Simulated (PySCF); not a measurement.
# C₁₂H₁₂AlF₄O₄−: NMR shifts, electronic excitations

Aim: compute the NMR shifts, electronic excitations of C₁₂H₁₂AlF₄O₄− (`C#CC[O][Al-]([O]CC#C)([O]CC#C)[O]CC(F)(F)C(F)F`).

Programs: PySCF 2.14.0, with routines of our own; each step states its level. All values are computed. Atoms count from 0.

### Step 1. The starting structure

33 atoms, charge -1, multiplicity 1; geometry from: GFN2-xTB.

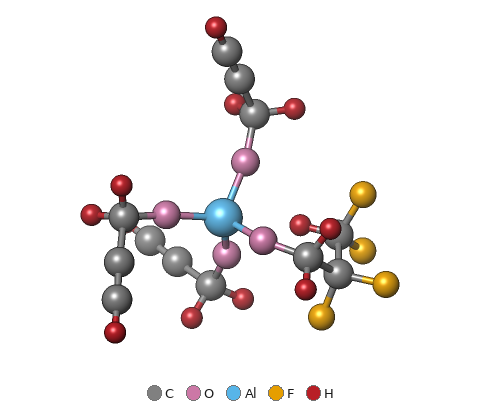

The starting geometry (carbon grey, oxygen pink, aluminium blue, fluorine amber, hydrogen red); sticks join atoms by distance alone.

### Step 2. NMR shifts: GIAO PBE/pcseg-0

The job: settings as JSON, then the geometry in Å.

```
{"job": {"kind": "nmr", "basis": "pcseg-0", "pop": false, "xc": "PBE", "scf": {"damp": 0.2}}, "charge": -1, "multiplicity": 1}
C     -2.276258    -2.563452    -3.433267
C     -2.589204    -1.913017    -2.477566
C     -2.913845    -1.107638    -1.303030
O     -1.817828    -0.543468    -0.712575
Al    -0.322874    -0.099814    -0.074071
O      0.409186     1.214866    -0.894272
C      0.542182     2.228761    -1.811169
C     -0.420131     3.308331    -1.615916
C     -1.226734     4.170658    -1.415938
O     -0.390443     0.368092     1.560831
C     -0.705764     0.723124     2.846540
C     -1.636956    -0.198589     3.490846
C     -2.395219    -0.983812     3.983455
O      0.750351    -1.457561    -0.181735
C      1.985912    -1.983681    -0.046672
C      3.090065    -0.911570    -0.047457
F      3.274616    -0.392304    -1.289390
F      4.301508    -1.482965     0.261967
C      2.766401     0.221936     0.924546
F      3.702975     1.204840     0.863957
F      2.811039    -0.242301     2.196211
H     -2.000354    -3.133660    -4.270775
H     -3.452446    -1.761381    -0.588047
H     -3.623043    -0.318140    -1.627794
H      1.559494     2.662734    -1.734156
H      0.416076     1.852182    -2.842971
H     -1.938336     4.924117    -1.247878
H      0.213577     0.751722     3.466398
H     -1.160589     1.732661     2.873320
H     -3.059664    -1.671058     4.417823
H      2.102756    -2.534968     0.905311
H      2.221492    -2.675219    -0.876897
H      1.771895     0.629670     0.707518
```

Method: GIAO PBE/pcseg-0 NMR shielding, non-relativistic, gas phase.

Launch:

```sh
> OMP_NUM_THREADS=1 python large_run.py task.json out
```

This one command runs all jobs of the session in turn.

Standard output:

```text
damping 0.20 in the first 6 cycles
final grid: 275548 points
cycle   1  E = -1401.8259990072  dE =  3.066e+00  |g| = 1.680e+00  |ddm| = 6.577e+00
cycle   2  E = -1401.1367320058  dE =  6.893e-01  |g| = 2.524e+00  |ddm| = 5.614e+00
cycle   3  E = -1400.4279303721  dE =  7.088e-01  |g| = 3.255e+00  |ddm| = 6.623e+00
cycle   4  E = -1377.0636797243  dE =  2.336e+01  |g| = 8.191e+00  |ddm| = 1.311e+01
cycle   5  E = -1225.6132927038  dE =  1.515e+02  |g| = 1.761e+01  |ddm| = 5.571e+01
cycle   6  E = -944.7389473088  dE =  2.809e+02  |g| = 1.512e+01  |ddm| = 1.098e+02
cycle   7  E = -839.7901627614  dE =  1.049e+02  |g| = 1.441e+01  |ddm| = 1.840e+02
cycle   8  E = -1027.4492502839  dE = -1.877e+02  |g| = 1.734e+01  |ddm| = 2.347e+02
cycle   9  E = -1158.3739528781  dE = -1.309e+02  |g| = 1.738e+01  |ddm| = 2.840e+02
cycle  10  E = -1384.0667601114  dE = -2.257e+02  |g| = 6.586e+00  |ddm| = 1.546e+02
cycle  11  E = -1351.4329533461  dE =  3.263e+01  |g| = 1.052e+01  |ddm| = 3.834e+01
cycle  12  E = -1394.3488206732  dE = -4.292e+01  |g| = 4.115e+00  |ddm| = 3.069e+01
cycle  13  E = -1327.8575636307  dE =  6.649e+01  |g| = 1.050e+01  |ddm| = 3.609e+01
cycle  14  E = -1387.5935619759  dE = -5.974e+01  |g| = 5.026e+00  |ddm| = 2.874e+01
cycle  15  E = -1393.3856284214  dE = -5.792e+00  |g| = 4.694e+00  |ddm| = 2.196e+01
cycle  16  E = -1394.0517719041  dE = -6.661e-01  |g| = 4.301e+00  |ddm| = 1.166e+01
cycle  17  E = -1402.1832640499  dE = -8.131e+00  |g| = 8.456e-01  |ddm| = 9.715e+00
cycle  18  E = -1402.1726827329  dE =  1.058e-02  |g| = 8.894e-01  |ddm| = 1.929e+00
cycle  19  E = -1402.3210477503  dE = -1.484e-01  |g| = 4.622e-01  |ddm| = 1.204e+00
cycle  20  E = -1402.3714789094  dE = -5.043e-02  |g| = 1.726e-01  |ddm| = 5.786e-01
cycle  21  E = -1402.3774323083  dE = -5.953e-03  |g| = 6.164e-02  |ddm| = 2.430e-01
cycle  22  E = -1402.3779548918  dE = -5.226e-04  |g| = 4.015e-02  |ddm| = 1.099e-01
cycle  23  E = -1402.3781743088  dE = -2.194e-04  |g| = 2.210e-02  |ddm| = 5.566e-02
cycle  24  E = -1402.3782552129  dE = -8.090e-05  |g| = 1.103e-02  |ddm| = 2.752e-02
cycle  25  E = -1402.3782843931  dE = -2.918e-05  |g| = 2.819e-03  |ddm| = 1.210e-02
cycle  26  E = -1402.3782871808  dE = -2.788e-06  |g| = 1.530e-03  |ddm| = 4.690e-03
cycle  27  E = -1402.3782868695  dE =  3.113e-07  |g| = 8.049e-04  |ddm| = 2.502e-03
cycle  28  E = -1402.3782860693  dE =  8.002e-07  |g| = 3.494e-04  |ddm| = 1.078e-03
cycle  29  E = -1402.3782870376  dE = -9.683e-07  |g| = 6.190e-05  |ddm| = 3.669e-04
converged SCF energy = -1402.3782870376

GIAO shielding tensors (ppm)
atom      isotropic    diamagn.    paramagn.     s11        s22        s33       span
  0 C      137.877     271.432    -133.555     85.172     86.073    242.385    157.213
  1 C      119.812     281.083    -161.271     33.506     34.062    291.869    258.363
  2 C      148.607     223.815     -75.208    123.782    132.643    189.396     65.613
  3 O      353.369     422.306     -68.937    307.366    354.217    398.523     91.157
  4 Al     548.054     799.042    -250.988    541.879    543.879    558.404     16.524
  5 O      345.344     416.590     -71.246    301.707    348.296    386.028     84.321
  6 C      149.619     225.370     -75.750    124.254    135.316    189.288     65.034
  7 C      119.760     281.134    -161.374     33.003     33.588    292.689    259.686
  8 C      138.195     270.675    -132.480     85.736     86.201    242.648    156.911
  9 O      347.695     418.589     -70.894    298.603    346.328    398.156     99.552
 10 C      149.185     225.244     -76.058    124.974    133.031    189.551     64.577
 11 C      119.554     281.188    -161.633     32.692     33.507    292.464    259.772
 12 C      138.257     270.815    -132.557     85.735     86.147    242.890    157.155
 13 O      343.577     418.182     -74.604    269.689    361.305    399.738    130.048
 14 C      132.495     234.309    -101.814    110.024    120.920    166.541     56.517
 15 C       75.919     268.505    -192.586     62.224     73.623     91.910     29.686
 16 F      337.296     476.203    -138.907    261.569    349.599    400.720    139.151
 17 F      342.685     461.608    -118.923    254.553    358.715    414.785    160.233
 18 C       83.632     264.241    -180.609     64.956     80.624    105.316     40.360
 19 F      368.204     463.648     -95.445    263.221    355.739    485.651    222.430
 20 F      349.872     470.677    -120.805    259.241    350.403    439.971    180.730
 21 H       31.528      33.622      -2.094     27.057     27.672     39.854     12.797
 22 H       27.573      26.079       1.494     20.916     27.719     34.083     13.168
 23 H       27.580      25.593       1.987     21.182     27.411     34.147     12.964
 24 H       27.926      25.250       2.677     21.090     29.075     33.615     12.525
 25 H       27.953      26.167       1.786     21.969     27.712     34.177     12.208
 26 H       31.592      32.947      -1.355     27.266     27.456     40.054     12.788
 27 H       27.721      25.450       2.271     20.915     28.985     33.264     12.348
 28 H       27.897      25.954       1.943     21.485     28.016     34.190     12.705
 29 H       31.591      33.225      -1.635     27.184     27.468     40.120     12.936
 30 H       27.737      30.135      -2.398     23.477     27.382     32.351      8.874
 31 H       28.270      29.936      -1.666     22.748     28.190     33.872     11.124
 32 H       24.627      31.540      -6.913     18.950     22.142     32.789     13.839
```

Run time: 32 s. Hardware: 1 thread of Arm Neoverse V2, shared host; peak memory 0.66 GiB.

No reference compound was run at this level, so shieldings alone are listed. Atoms listed in one row are averaged.

```csv
atoms,environment,σ (ppm)
C15,fully substituted sp3 carbon bonded to 2 F,75.9
C18,sp3 CH bonded to 2 F,83.6
"C1, C7, C11",alkyne carbon,119.7
C14,sp3 CH2 bonded to O,132.5
"C0, C8, C12",terminal alkyne carbon,138.1
"C2, C6, C10",propargylic sp3 CH2 bonded to O,149.1
H32,hydrogen on an sp3 CH bonded to 2 F,24.63
"H22, H23, H24, H25, H27, H28",hydrogen on a propargylic sp3 CH2 bonded to O,27.77
"H30, H31",hydrogen on an sp3 CH2 bonded to O,28.00
"H21, H26, H29",hydrogen on a terminal alkyne carbon,31.57
O13,"oxygen bonded to C, Al",343.6
"O3, O5, O9","oxygen bonded to C, Al",348.8
Al4,aluminium bonded to 4 O,548.1
"F16, F17",fluorine of a CF2 group,340.0
"F19, F20",fluorine of a CF2 group,359.0
```

### Step 3. NMR shifts: GIAO PBE/pcSseg-1

Settings changed since step 2:

```diff
@@ -1,2 +1,2 @@
-{"job": {"kind": "nmr", "basis": "pcseg-0", "pop": false, "xc": "PBE", "scf": {"damp": 0.2}}, "charge": -1, "multiplicity": 1}
+{"job": {"kind": "nmr", "basis": "pcSseg-1", "pop": false, "xc": "PBE", "scf": {"guess": "minao"}}, "charge": -1, "multiplicity": 1}
 C     -2.276258    -2.563452    -3.433267
```

Level: GIAO PBE/pcSseg-1 NMR shielding, non-relativistic, gas phase.

Standard output:

```text
final grid: 275548 points
cycle   1  E = -1404.9526797787  dE =  3.220e+00  |g| = 1.997e+00  |ddm| = 5.729e+00
cycle   2  E = -1396.8591842610  dE =  8.093e+00  |g| = 5.936e+00  |ddm| = 2.110e+01
cycle   3  E = -1405.3977797140  dE = -8.539e+00  |g| = 1.107e+00  |ddm| = 2.083e+01
cycle   4  E = -1405.5900653140  dE = -1.923e-01  |g| = 6.696e-01  |ddm| = 1.692e+00
cycle   5  E = -1405.6322702068  dE = -4.220e-02  |g| = 4.772e-01  |ddm| = 6.687e-01
cycle   6  E = -1405.6855071794  dE = -5.324e-02  |g| = 1.170e-01  |ddm| = 3.888e-01
cycle   7  E = -1405.6884559870  dE = -2.949e-03  |g| = 3.195e-02  |ddm| = 9.585e-02
cycle   8  E = -1405.6886465035  dE = -1.905e-04  |g| = 6.665e-03  |ddm| = 3.560e-02
cycle   9  E = -1405.6886549562  dE = -8.453e-06  |g| = 2.975e-03  |ddm| = 8.875e-03
cycle  10  E = -1405.6886538416  dE =  1.115e-06  |g| = 2.179e-03  |ddm| = 3.464e-03
cycle  11  E = -1405.6886571074  dE = -3.266e-06  |g| = 9.820e-04  |ddm| = 2.183e-03
cycle  12  E = -1405.6886544916  dE =  2.616e-06  |g| = 2.454e-04  |ddm| = 7.660e-04
cycle  13  E = -1405.6886563456  dE = -1.854e-06  |g| = 1.274e-04  |ddm| = 3.076e-04
cycle  14  E = -1405.6886548836  dE =  1.462e-06  |g| = 2.269e-05  |ddm| = 1.308e-04
converged SCF energy = -1405.6886548836

GIAO shielding tensors (ppm)
atom      isotropic    diamagn.    paramagn.     s11        s22        s33       span
  0 C      114.579     254.038    -139.459     53.677     54.173    235.887    182.210
  1 C       86.860     266.799    -179.939    -16.907    -14.551    292.038    308.945
  2 C      123.788     241.661    -117.874     98.824    105.177    167.361     68.537
  3 O      318.397     416.186     -97.789    288.316    300.837    366.037     77.721
  4 Al     533.376     806.842    -273.466    528.123    528.508    543.497     15.374
  5 O      301.338     415.054    -113.716    265.426    289.932    348.658     83.232
  6 C      124.715     240.648    -115.932     99.269    107.803    167.073     67.804
  7 C       86.341     266.781    -180.440    -18.211    -15.506    292.741    310.952
  8 C      114.990     254.570    -139.580     53.655     55.154    236.161    182.506
  9 O      309.637     416.491    -106.853    276.299    290.636    361.975     85.676
 10 C      124.355     241.838    -117.483     99.862    105.713    167.491     67.629
 11 C       86.472     266.404    -179.932    -17.635    -15.680    292.731    310.366
 12 C      114.971     253.986    -139.015     53.878     54.618    236.416    182.538
 13 O      313.664     410.768     -97.105    255.658    315.882    369.450    113.793
 14 C      107.477     241.598    -134.120     83.639     93.968    144.826     61.188
 15 C       51.393     257.534    -206.141     37.036     49.779     67.363     30.328
 16 F      299.755     476.604    -176.848    215.024    328.851    355.391    140.368
 17 F      314.854     467.200    -152.346    208.518    349.226    386.818    178.300
 18 C       58.414     253.693    -195.279     42.053     53.210     79.979     37.926
 19 F      338.243     468.943    -130.700    213.944    353.750    447.035    233.091
 20 F      322.255     471.374    -149.119    216.073    339.751    410.940    194.867
 21 H       30.344      34.694      -4.350     25.706     26.003     39.324     13.618
 22 H       25.963      27.010      -1.047     19.810     26.105     31.974     12.164
 23 H       26.000      26.127      -0.127     20.092     25.854     32.054     11.962
 24 H       26.357      26.621      -0.264     20.077     27.340     31.653     11.575
 25 H       26.231      27.714      -1.483     20.725     25.971     31.998     11.273
 26 H       30.386      34.826      -4.440     25.783     25.864     39.511     13.728
 27 H       26.097      26.966      -0.869     19.853     27.148     31.290     11.438
 28 H       26.202      27.327      -1.125     20.254     26.157     32.194     11.940
 29 H       30.378      34.636      -4.259     25.708     25.884     39.541     13.833
 30 H       26.659      30.499      -3.840     22.913     25.859     31.204      8.291
 31 H       26.918      29.123      -2.205     21.956     26.474     32.325     10.368
 32 H       23.054      34.896     -11.842     18.223     20.231     30.709     12.486
```

Run time: 48 s. Hardware: 1 thread of Arm Neoverse V2, shared host; peak memory 0.61 GiB.

(Continued in part 2 of 2.)
